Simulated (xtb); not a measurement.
**One shape, several levels: Si2H3OF2 (SMILES F[SiH](F)O[SiH2])**

We compute a comparison of 3 runs (GFN2-xTB, GFN0-xTB, GFN1-xTB) of Si2H3OF2. 

The calculation is run with xtb 6.7.1.

4 further runs of the same task are left out: 1 for a known fault of the program, 3 that didn't finish.

## 1. The structure to begin with

Si2H3OF2 has 8 atoms, charge 0, and is taken as a doublet. SMILES: `F[SiH](F)O[SiH2]`. Geometry: optimised at GFN2-xTB. This is one conformer, not always the lowest.

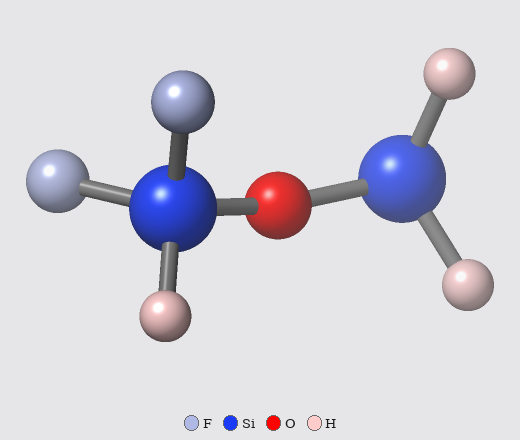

The structure, seen from a chosen angle (fluorine light blue, silicon blue, oxygen red, hydrogen pink).

## 2. Energy and gradient at GFN2-xTB (run 1)

File input.xyz:

```xyz
8

F     -0.16808000    -0.26855000     2.13815000
Si     0.84918000     0.11003000     0.97163000
F      2.00663000    -0.96941000     1.13490000
O      0.15804000    -0.12692000    -0.43733000
Si    -0.94176000    -0.35057000    -1.63333000
H      1.34452000     1.44661000     1.12573000
H     -0.98188000     0.92612000    -2.32912000
H     -2.17455000    -0.82452000    -1.02644000
```

Command:

```bash
$ xtb input.xyz --chrg 0 --uhf 1 --grad --gfn2 --json | tee out.txt
```

Log:

```text
* xtb version 6.7.1
[...]
          :  # basis functions                  35          :
[...]
          :  # electrons                        31          :
[...]
          :  Hamiltonian                  GFN2-xTB          :
[...]
          :  net charge                          0          :
          :  unpaired electrons                  1          :
[...]
   *** convergence criteria satisfied after 13 iterations ***
[...]
         ::                     SUMMARY                     ::
         :::::::::::::::::::::::::::::::::::::::::::::::::::::
         :: total energy             -18.700035685524 Eh    ::
         :: gradient norm              0.000908799704 Eh/a0 ::
         :: HOMO-LUMO gap              2.693823250888 eV    ::
         ::.................................................::
         :: SCC energy               -18.789091571465 Eh    ::
         :: -> isotropic ES            0.067866753864 Eh    ::
         :: -> anisotropic ES         -0.005496723797 Eh    ::
         :: -> anisotropic XC         -0.002614563095 Eh    ::
         :: -> dispersion             -0.005158560120 Eh    ::
         :: repulsion energy           0.089055885941 Eh    ::
         :: add. restraining           0.000000000000 Eh    ::
         :: total charge               0.000000000000 e     ::
         :::::::::::::::::::::::::::::::::::::::::::::::::::::
[...]
        16        1.0000           -0.2958864              -8.0515 (HOMO)
        17                         -0.1968902              -5.3577 (LUMO)
[...]
     #   Z          covCN         q      C6AA      α(0)
     1   9          0.705    -0.260    11.890     4.072
     2  14          3.158     0.662   141.951    25.347
     3   9          0.705    -0.257    11.849     4.065
     4   8          1.540    -0.423    21.391     6.239
     5  14          2.663     0.425   178.407    29.333
     6   1          0.925    -0.041     3.877     3.079
     7   1          0.921    -0.055     4.212     3.210
     8   1          0.921    -0.050     4.095     3.165
[...]
molecular dipole:
                 x           y           z       tot (Debye)
 q only:       -0.508       0.430      -1.098
   full:       -0.447       0.680      -0.736       2.789
molecular quadrupole (traceless):
[...]
          | TOTAL ENERGY              -18.700035685524 Eh   |
          | GRADIENT NORM               0.000908799704 Eh/α |
          | HOMO-LUMO GAP               2.693823250888 eV   |
           -------------------------------------------------
[...]
```

Standard error:

```text
normal termination of xtb
```

It took 0.034 s on 1 thread of Arm Neoverse N1, shared host.

## 3. Energy and forces at GFN0-xTB (run 2)

File .CHRG:

```
0
```

File .UHF:

```
1
```

File mol.xyz:

```xyz
8

F     -0.16808    -0.26855     2.13815
Si     0.84918     0.11003     0.97163
F      2.00663    -0.96941     1.13490
O      0.15804    -0.12692    -0.43733
Si    -0.94176    -0.35057    -1.63333
H      1.34452     1.44661     1.12573
H     -0.98188     0.92612    -2.32912
H     -2.17455    -0.82452    -1.02644
```

Command:

```bash
$ xtb mol.xyz --gfn 0 --grad > run.log 2> xtb.err
```

Log:

```text
* xtb version 6.7.1
[...]
          :  # basis functions                  38          :
[...]
          :  # electrons                        31          :
[...]
 Zeroth order Hamiltonian       ...        0 min,  0.000 sec ( 14.812%)
[...]
         ::                     SUMMARY                     ::
         :::::::::::::::::::::::::::::::::::::::::::::::::::::
         :: total energy             -16.310775756618 Eh    ::
         :: gradient norm              0.047996399683 Eh/a0 ::
         :: HOMO-LUMO gap              2.334890534373 eV    ::
         ::.................................................::
         :: H0 energy                -16.227251032765 Eh    ::
         :: repulsion energy           0.116889461345 Eh    ::
         :: electrostat energy        -0.198359909215 Eh    ::
         :: -> Gsolv                   0.000000000000 Eh    ::
         ::    -> Gsasa                0.000000000000 Eh    ::
         ::    -> Gshift               0.000000000000 Eh    ::
         :: dispersion energy         -0.002054275377 Eh    ::
         :: short-range corr.         -0.000000000606 Eh    ::
         :: add. restraining           0.000000000000 Eh    ::
         :: total charge               0.000000000000 e     ::
         :::::::::::::::::::::::::::::::::::::::::::::::::::::
[...]
        16        1.0000           -0.3184420              -8.6652 (HOMO)
        17                         -0.2326364              -6.3304 (LUMO)
[...]
     #   Z          covCN         q      C6AA      α(0)
     1   9          0.705    -0.276    12.115     4.011
     2  14          3.158     0.813   164.919    26.528
     3   9          0.705    -0.272    12.068     4.003
     4   8          1.540    -0.668    26.766     6.992
     5  14          2.663     0.618   193.578    29.827
     6   1          0.925    -0.070     4.620     3.361
     7   1          0.921    -0.073     4.699     3.390
     8   1          0.921    -0.071     4.647     3.371
[...]
          | TOTAL ENERGY              -16.310775756618 Eh   |
          | GRADIENT NORM               0.047996399683 Eh/α |
          | HOMO-LUMO GAP               2.334890534373 eV   |
           -------------------------------------------------
[...]
```

Standard error:

```text
normal termination of xtb
```

It took 0.026 s on 1 thread of Arm Neoverse N1, shared host.

## 4. Energy and forces at GFN1-xTB (run 3)

File struc.tmol:

```
$coord
     -0.317625167027     -0.507485950768      4.040517913369  f
      1.604717630510      0.207926565493      1.836114594470  si
      3.791981133458     -1.831919402473      2.144650178838  f
      0.298652316736     -0.239844039738     -0.826433926083  o
     -1.779668475128     -0.662481287510     -3.086546371135  si
      2.540774569082      2.733696709145      2.127321390275  h
     -1.855484287248      1.750113158538     -4.401398911388  h
     -4.109303944305     -1.558116984276     -1.939690483361  h
$end
```

Command:

```bash
$ xtb struc.tmol --gfn 1 --uhf 1 --grad --json --parallel 1 | tee struc.out
```

Log:

```text
* xtb version 6.7.1
[...]
          :  # basis functions                  38          :
[...]
          :  # electrons                        31          :
[...]
          :  Hamiltonian                  GFN1-xTB          :
[...]
          :  net charge                          0          :
          :  unpaired electrons                  1          :
[...]
   *** convergence criteria satisfied after 11 iterations ***
[...]
         ::                     SUMMARY                     ::
         :::::::::::::::::::::::::::::::::::::::::::::::::::::
         :: total energy             -20.538510909118 Eh    ::
         :: gradient norm              0.056099391752 Eh/a0 ::
         :: HOMO-LUMO gap              3.378292128482 eV    ::
         ::.................................................::
         :: SCC energy               -20.628709265106 Eh    ::
         :: -> electrostatic           0.046445645053 Eh    ::
         :: repulsion energy           0.092609143637 Eh    ::
         :: dispersion energy         -0.002410787649 Eh    ::
         :: halogen bond corr.         0.000000000000 Eh    ::
         :: add. restraining           0.000000000000 Eh    ::
         :: total charge               0.000000000000 e     ::
         :::::::::::::::::::::::::::::::::::::::::::::::::::::
[...]
        16        1.0000           -0.3075003              -8.3675 (HOMO)
        17                         -0.1833503              -4.9892 (LUMO)
[...]
     #   Z sym  total        # sym  WBO       # sym  WBO       # sym  WBO
 ---------------------------------------------------------------------------
     1   9      1.318 --     2      1.254
     2  14      4.820 --     4      1.277     3      1.256     1      1.254
                             6      0.946
     3   9      1.320 --     2      1.256
     4   8      2.591 --     2      1.277     5      1.253
     5  14      3.280 --     4      1.253     7      0.961     8      0.961
     6   1      0.996 --     2      0.946
     7   1      1.010 --     5      0.961
     8   1      1.009 --     5      0.961
 ---------------------------------------------------------------------------
[...]
          | TOTAL ENERGY              -20.538510909118 Eh   |
          | GRADIENT NORM               0.056099391752 Eh/α |
          | HOMO-LUMO GAP               3.378292128482 eV   |
           -------------------------------------------------
[...]
```

Standard error:

```text
normal termination of xtb
```

Run time: 0.03 s. Hardware: 1 thread of Arm Neoverse N1, shared host.

## 5. Overview of the runs

| run | level | energy (Eh) | dipole moment (D) | HOMO energy (eV) | LUMO energy (eV) | wall time |
| --- | --- | --- | --- | --- | --- | --- |
| 1 | GFN2-xTB | -18.700036 | 2.79 | -8.05 | -5.36 | 0.034 s |
| 2 | GFN0-xTB | -16.310776 | 2.60 | -8.67 | -6.33 | 0.026 s |
| 3 | GFN1-xTB | -20.538511 | 2.11 | -8.37 | -4.99 | 0.03 s |

## 6. Outcome

```
                          quantity         value
               run 3: total energy  -20.53851 Eh
              run 3: dipole moment        2.11 D
run 3: HOMO energy (partly filled)      -8.37 eV
                run 3: LUMO energy      -4.99 eV
          run 3: dispersion energy  -6.33 kJ/mol
   run 3: largest force on an atom    2.070 eV/Å
```

**Reading.** The dipole moment (its size) runs from 2.11 D (GFN1-xTB) to 2.79 D (GFN2-xTB). Force-field and semi-empirical energies have zeros of their own, so their totals don't compare. All runs together took 0.09 s, the longest 0.034 s.
